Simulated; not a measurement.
# BH10N3Si: two geometries relaxed

Are the two ends of the reaction (ligand exchange) separate minima, and which lies lower? Each is relaxed from a guess. Meant to form: B1–Si11, H15–N2; to break: B1–N2, H15–Si11. The start is a guess near the saddle point, from which both ends are pulled out.

All numbers below are computed with an electronic-structure code (RHF/def2-SVP).

**1. The system as given**

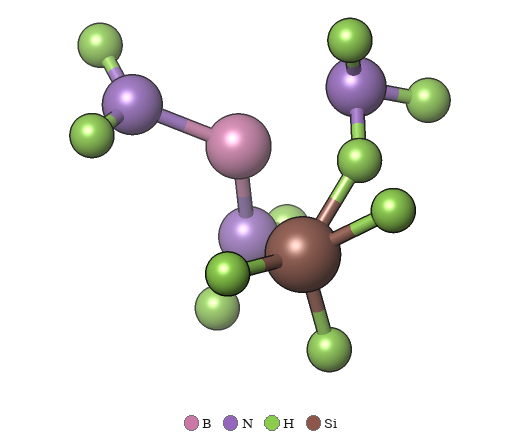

The starting structure, seen from a chosen angle (boron pink, nitrogen purple, hydrogen green, silicon brown).

Structure file:

```xyz
15

B     0.0000    0.0000    0.0000
N     0.0000    0.0000    1.9000
H    -0.8770   -0.2713    2.4300
H     0.8770    0.2713    2.4300
N     1.3423    0.0000   -0.7750
H     1.8089   -0.9179   -1.0268
H     1.7937    0.9179   -1.0532
N    -1.3423    0.0000   -0.7750
H    -2.0112   -0.8164   -0.6764
H    -1.5914    0.8164   -1.4036
Si   -0.6546    2.0324    0.7095
H    -1.9991    2.3119    0.2137
H    -0.6593    2.0609    2.1692
H     0.2691    3.0450    0.2066
H    -0.3499    1.0863    1.7779
```

**2. Pulling towards end A**

Springs on the bonds that form and break draw the guess towards this end; the thresholds are loose.

input.yaml

```yaml
crystal:
  periodic: [false, false, false]
  atoms:
    - { symbol: B, position_ang: [0.0, 0.0, 0.0] }
    - { symbol: "N", position_ang: [0.0, 0.0, 1.9] }
    - { symbol: H, position_ang: [-0.877, -0.2713, 2.43] }
    - { symbol: H, position_ang: [0.877, 0.2713, 2.43] }
    - { symbol: "N", position_ang: [1.3423, 0.0, -0.775] }
    - { symbol: H, position_ang: [1.8089, -0.9179, -1.0268] }
    - { symbol: H, position_ang: [1.7937, 0.9179, -1.0532] }
    - { symbol: "N", position_ang: [-1.3423, 0.0, -0.775] }
    - { symbol: H, position_ang: [-2.0112, -0.8164, -0.6764] }
    - { symbol: H, position_ang: [-1.5914, 0.8164, -1.4036] }
    - { symbol: Si, position_ang: [-0.6546, 2.0324, 0.7095] }
    - { symbol: H, position_ang: [-1.9991, 2.3119, 0.2137] }
    - { symbol: H, position_ang: [-0.6593, 2.0609, 2.1692] }
    - { symbol: H, position_ang: [0.2691, 3.045, 0.2066] }
    - { symbol: H, position_ang: [-0.3499, 1.0863, 1.7779] }
basis:
  gaussian: { orbitals: def2-SVP }
hamiltonian:
  xc: hf
relax:
  f_tol: 0.15
  max_steps: 25
  restrain:
    - { distance: [0, 10], at: 3.15, k: 30.0 }
    - { distance: [14, 1], at: 2.26, k: 30.0 }
    - { distance: [0, 1], at: 1.55, k: 30.0 }
    - { distance: [14, 10], at: 1.46, k: 30.0 }
```

Run with:

```sh
$ dft run input.yaml --threads 2 --pin off --max-ram 3072MiB --backend cpu --events-out ev --progress --plain --runs-dir out
```

Standard output, cut to the lines that bear on the results:

```text
Warning: RAYON_NUM_THREADS=2 ignored (pool sized by the plan → 2); use --threads N
[...]
Functional definition: HF
[...]
1371 factors; integrals over basis functions are off by at most 5.9e-4 eV
[...]
mean field -13124.18406524 eV, -482.3048685063 hartree, gradient 2.6e-5 eV, S^2 0.000000; 0 other end points of the search recorded, 0 dependent functions left out
[...]
reference -13124.18406524 eV, -482.3048685063 hartree; 25, 25 occupied and 99, 99 virtual orbitals, 1371 factors
[...]
relax step   9: F+E_penalty+E_count = -13132.28529983 eV  Δ(F+E_penalty+E_count) = -7.353e-1 eV  max|allowed force component| = 1.422e0 eV/Å  E_restraint = 0.06767937 eV  max|allowed force component, restraints' pulls added| = 1.067e0 eV/Å  Δτ_max = 0.1949 Å  (32 SCF iters, accepted)
[...]
relax step  10: F+E_penalty+E_count = -13132.78553649 eV  Δ(F+E_penalty+E_count) = -5.002e-1 eV  max|allowed force component| = 1.558e0 eV/Å  E_restraint = 0.06861922 eV  max|allowed force component, restraints' pulls added| = 8.576e-1 eV/Å  Δτ_max = 0.1999 Å  (32 SCF iters, accepted)
[...]
relax step  11: F+E_penalty+E_count = -13133.15669914 eV  Δ(F+E_penalty+E_count) = -3.712e-1 eV  max|allowed force component| = 1.571e0 eV/Å  E_restraint = 0.06034906 eV  max|allowed force component, restraints' pulls added| = 1.134e0 eV/Å  Δτ_max = 0.1911 Å  (32 SCF iters, accepted)
  distance B 0 - Si 10 = 3.1807 Å
```

**3. The output, continued: pulled along the bonds that form and break, towards end A**

The log, continued:

```text
  distance H 14 - N 1 = 2.2708 Å
  distance B 0 - N 1 = 1.4964 Å
  distance H 14 - Si 10 = 1.4506 Å
these checks for a lower state are left out or cut short: starts, cluster_reference, orbital_swaps, neighbouring_geometries, increment
1371 factors; integrals over basis functions are off by at most 7.0e-4 eV
mean field -13133.34552878 eV, -482.6415460812 hartree, gradient 5.5e-5 eV, S^2 0.000000; 0 other end points of the search recorded, 0 dependent functions left out
the calculation of the forces begins
reference -13133.34552878 eV, -482.6415460812 hartree; 25, 25 occupied and 99, 99 virtual orbitals, 1371 factors
relax step  12: F+E_penalty+E_count = -13133.34552878 eV  Δ(F+E_penalty+E_count) = -1.888e-1 eV  max|allowed force component| = 1.651e0 eV/Å  E_restraint = 0.06157822 eV  max|allowed force component, restraints' pulls added| = 8.269e-1 eV/Å  Δτ_max = 0.2000 Å  (31 SCF iters, accepted)
  distance B 0 - Si 10 = 3.1760 Å
  distance H 14 - N 1 = 2.2749 Å
  distance B 0 - N 1 = 1.4934 Å
  distance H 14 - Si 10 = 1.4573 Å
these checks for a lower state are left out or cut short: starts, cluster_reference, orbital_swaps, neighbouring_geometries, increment
1371 factors; integrals over basis functions are off by at most 6.4e-4 eV
mean field evaluation 96: about -13133.5002 eV, gradient 9.6e-1 eV
mean field -13133.50289607 eV, -482.6473292227 hartree, gradient 5.9e-5 eV, S^2 0.000000; 0 other end points of the search recorded, 0 dependent functions left out
the calculation of the forces begins
reference -13133.50289607 eV, -482.6473292227 hartree; 25, 25 occupied and 99, 99 virtual orbitals, 1371 factors
relax step  13: F+E_penalty+E_count = -13133.50289607 eV  Δ(F+E_penalty+E_count) = -1.574e-1 eV  max|allowed force component| = 1.645e0 eV/Å  E_restraint = 0.07840737 eV  max|allowed force component, restraints' pulls added| = 1.216e0 eV/Å  Δτ_max = 0.1939 Å  (31 SCF iters, accepted)
  distance B 0 - Si 10 = 3.1672 Å
  distance H 14 - N 1 = 2.2950 Å
  distance B 0 - N 1 = 1.4904 Å
  distance H 14 - Si 10 = 1.4723 Å
these checks for a lower state are left out or cut short: starts, cluster_reference, orbital_swaps, neighbouring_geometries, increment
1371 factors; integrals over basis functions are off by at most 6.2e-4 eV
mean field -13133.62458244 eV, -482.6518011143 hartree, gradient 5.7e-5 eV, S^2 0.000000; 0 other end points of the search recorded, 0 dependent functions left out
the calculation of the forces begins
reference -13133.62458244 eV, -482.6518011143 hartree; 25, 25 occupied and 99, 99 virtual orbitals, 1371 factors
relax step  14: F+E_penalty+E_count = -13133.62458244 eV  Δ(F+E_penalty+E_count) = -1.217e-1 eV  max|allowed force component| = 1.758e0 eV/Å  E_restraint = 0.06981420 eV  max|allowed force component, restraints' pulls added| = 3.338e-1 eV/Å  Δτ_max = 0.2000 Å  (32 SCF iters, accepted)
  distance B 0 - Si 10 = 3.1748 Å
  distance H 14 - N 1 = 2.2828 Å
  distance B 0 - N 1 = 1.4911 Å
  distance H 14 - Si 10 = 1.4667 Å
these checks for a lower state are left out or cut short: starts, cluster_reference, orbital_swaps, neighbouring_geometries, increment
1371 factors; integrals over basis functions are off by at most 6.6e-4 eV
mean field -13133.67300785 eV, -482.6535807152 hartree, gradient 5.6e-5 eV, S^2 0.000000; 0 other end points of the search recorded, 0 dependent functions left out
the calculation of the forces begins
reference -13133.67300785 eV, -482.6535807152 hartree; 25, 25 occupied and 99, 99 virtual orbitals, 1371 factors
relax step  15: F+E_penalty+E_count = -13133.67300785 eV  Δ(F+E_penalty+E_count) = -4.843e-2 eV  max|allowed force component| = 1.706e0 eV/Å  E_restraint = 0.07203940 eV  max|allowed force component, restraints' pulls added| = 1.966e-1 eV/Å  Δτ_max = 0.2000 Å  (32 SCF iters, accepted)
  distance B 0 - Si 10 = 3.1724 Å
  distance H 14 - N 1 = 2.2793 Å
  distance B 0 - N 1 = 1.4876 Å
  distance H 14 - Si 10 = 1.4655 Å
these checks for a lower state are left out or cut short: starts, cluster_reference, orbital_swaps, neighbouring_geometries, increment
1371 factors; integrals over basis functions are off by at most 6.7e-4 eV
mean field -13133.67719867 eV, -482.6537347251 hartree, gradient 5.4e-5 eV, S^2 0.000000; 0 other end points of the search recorded, 0 dependent functions left out
the calculation of the forces begins
reference -13133.67719867 eV, -482.6537347251 hartree; 25, 25 occupied and 99, 99 virtual orbitals, 1371 factors
relax step  16: F+E_penalty+E_count = -13133.67719867 eV  Δ(F+E_penalty+E_count) = -4.191e-3 eV  max|allowed force component| = 1.750e0 eV/Å  E_restraint = 0.07069168 eV  max|allowed force component, restraints' pulls added| = 1.284e-1 eV/Å  Δτ_max = 0.0310 Å  (33 SCF iters, accepted)
  distance B 0 - Si 10 = 3.1711 Å
  distance H 14 - N 1 = 2.2796 Å
  distance B 0 - N 1 = 1.4879 Å
  distance H 14 - Si 10 = 1.4656 Å
these checks for a lower state are left out or cut short: starts, cluster_reference, orbital_swaps, neighbouring_geometries, increment
1371 factors; integrals over basis functions are off by at most 7.4e-4 eV
mean field evaluation 128: about -13133.6773 eV, gradient 5.5e-5 eV
mean field -13133.67729803 eV, -482.6537383764 hartree, gradient 5.5e-5 eV, S^2 0.000000; 0 other end points of the search recorded, 0 dependent functions left out
the calculation of the forces begins
reference -13133.67729803 eV, -482.6537383764 hartree; 25, 25 occupied and 99, 99 virtual orbitals, 1371 factors
relax step  17: F+E_penalty+E_count = -13133.67729803 eV  Δ(F+E_penalty+E_count) = -9.936e-5 eV  max|allowed force component| = 1.664e0 eV/Å  E_restraint = 0.06962148 eV  max|allowed force component, restraints' pulls added| = 5.452e-1 eV/Å  Δτ_max = 0.1951 Å  (32 SCF iters, accepted)
  distance B 0 - Si 10 = 3.1667 Å
  distance H 14 - N 1 = 2.2803 Å
  distance B 0 - N 1 = 1.4875 Å
  distance H 14 - Si 10 = 1.4662 Å
these checks for a lower state are left out or cut short: starts, cluster_reference, orbital_swaps, neighbouring_geometries, increment
1371 factors; integrals over basis functions are off by at most 7.0e-4 eV
mean field -13133.68985522 eV, -482.6541998446 hartree, gradient 5.4e-5 eV, S^2 0.000000; 0 other end points of the search recorded, 0 dependent functions left out
the calculation of the forces begins
reference -13133.68985522 eV, -482.6541998446 hartree; 25, 25 occupied and 99, 99 virtual orbitals, 1371 factors
relax step  18: F+E_penalty+E_count = -13133.68985522 eV  Δ(F+E_penalty+E_count) = -1.256e-2 eV  max|allowed force component| = 1.820e0 eV/Å  E_restraint = 0.07193097 eV  max|allowed force component, restraints' pulls added| = 2.330e-1 eV/Å  Δτ_max = 0.0607 Å  (32 SCF iters, accepted)
  distance B 0 - Si 10 = 3.1683 Å
  distance H 14 - N 1 = 2.2817 Å
  distance B 0 - N 1 = 1.4871 Å
  distance H 14 - Si 10 = 1.4661 Å
these checks for a lower state are left out or cut short: starts, cluster_reference, orbital_swaps, neighbouring_geometries, increment
1371 factors; integrals over basis functions are off by at most 7.1e-4 eV
mean field -13133.69125622 eV, -482.6542513303 hartree, gradient 5.4e-5 eV, S^2 0.000000; 0 other end points of the search recorded, 0 dependent functions left out
the calculation of the forces begins
reference -13133.69125622 eV, -482.6542513303 hartree; 25, 25 occupied and 99, 99 virtual orbitals, 1371 factors
relax step  19: F+E_penalty+E_count = -13133.69125622 eV  Δ(F+E_penalty+E_count) = -1.401e-3 eV  max|allowed force component| = 1.801e0 eV/Å  E_restraint = 0.07093560 eV  max|allowed force component, restraints' pulls added| = 3.119e-2 eV/Å  Δτ_max = 0.0498 Å  (32 SCF iters, accepted)
  distance B 0 - Si 10 = 3.1681 Å
  distance H 14 - N 1 = 2.2812 Å
  distance B 0 - N 1 = 1.4874 Å
  distance H 14 - Si 10 = 1.4660 Å
1371 factors; integrals over basis functions are off by at most 7.1e-4 eV
mean field -13133.69125622 eV, -482.6542513303 hartree, gradient 5.4e-5 eV, S^2 0.000000; 1 other end points of the search recorded, 0 dependent functions left out
the calculation of the forces begins
reference -13133.69125622 eV, -482.6542513303 hartree; 25, 25 occupied and 99, 99 virtual orbitals, 1371 factors
Total energy: -13133.69125622 eV, -482.6542513303 hartree
Atom 0 at     0.081998    -0.250001     0.028223 Å, force     0.107793    -1.285436     1.508868 eV/Å
Atom 1 at     0.037517    -0.880131     1.374835 Å, force     0.176131     0.180371    -1.801237 eV/Å
Atom 2 at    -0.817839    -0.946139     1.883523 Å, force    -0.006913    -0.001140     0.002352 eV/Å
Atom 3 at     0.836424    -0.865302     1.972787 Å, force    -0.000306    -0.000292     0.003541 eV/Å
Atom 4 at     1.335390     0.091793    -0.544736 Å, force    -0.009497     0.006318    -0.000847 eV/Å
Atom 5 at     2.206089    -0.116067    -0.106313 Å, force     0.002455     0.003354     0.009226 eV/Å
Atom 6 at     1.431225     0.488797    -1.454273 Å, force     0.001064    -0.005941    -0.002047 eV/Å
Atom 7 at    -1.141182     0.010190    -0.658405 Å, force    -0.003898     0.031185     0.005553 eV/Å
Atom 8 at    -2.011116    -0.360999    -0.340856 Å, force    -0.007294    -0.008284    -0.000882 eV/Å
Atom 9 at    -1.165693     0.291799    -1.615587 Å, force     0.000996    -0.004987     0.004152 eV/Å
Atom 10 at    -0.830824     2.585426     1.107072 Å, force    -0.206682     0.629485     0.113897 eV/Å
Atom 11 at    -2.297869     2.542959     0.891192 Å, force    -0.000860    -0.001620    -0.001238 eV/Å
Atom 12 at    -0.556938     3.719146     2.035356 Å, force    -0.003030    -0.006181    -0.006518 eV/Å
Atom 13 at    -0.140440     2.885593    -0.165651 Å, force     0.000384    -0.002307    -0.001727 eV/Å
Atom 14 at    -0.360543     1.339435     1.719734 Å, force    -0.050345     0.465475     0.166906 eV/Å
Dipole moment:     0.082218    -0.172225    -0.151716 e Å
```

Wall time 43 s (2 threads of Intel Xeon at 2.80GHz (Skylake/Cascade Lake), shared host); peak memory 0.29 GiB.

Relaxation path:

```csv
step,energy from step 1 (eV),largest force component (eV/Å)
1,0.0000,7.2706
2,0.1350,4.3648
3,-0.2486,3.0278
4,-1.7239,3.0951
5,-3.9312,2.3973
6,-5.2645,2.6474
7,-6.3827,2.6736
8,-7.3660,1.9357
9,-8.1012,1.4222
10,-8.6015,1.5583
11,-8.9726,1.5709
12,-9.1615,1.6510
13,-9.3188,1.6452
14,-9.4405,1.7581
15,-9.4889,1.7058
16,-9.4931,1.7500
17,-9.4932,1.6635
18,-9.5058,1.8196
19,-9.5072,1.8012
```

Step 1 is the start. Energies and forces in the table leave out the springs, which the log lists apart; the run stops on the force with the springs' pull added.

After: Bond lengths: B1–N2 1.487 Å, N2–H3 0.997 Å, N2–H4 0.998 Å, B1–N5 1.420 Å, N5–H6 0.997 Å, N5–H7 0.997 Å, B1–N8 1.427 Å, N8–H9 0.998 Å, N8–H10 0.998 Å, Si11–H12 1.483 Å, Si11–H13 1.491 Å, Si11–H14 1.479 Å, Si11–H15 1.466 Å. Angles (14 of 18 angles, heavy atoms first): N2–B1–N5 119.6°, N2–B1–N8 119.2°, N5–B1–N8 121.2°, B1–N2–H3 121.0°, B1–N2–H4 120.8°, B1–N5–H6 122.9°, B1–N5–H7 123.3°, B1–N8–H9 121.8°, B1–N8–H10 122.3°, H3–N2–H4 112.5°, H6–N5–H7 113.6°, H9–N8–H10 112.9°, H12–Si11–H13 107.1°, H12–Si11–H14 110.0°.

Pairs that crossed the distance rule for bonds on the way: came closer B1–N2; moved apart B1–Si11, N2–H15.

(Part 1 of 3 ends here.)
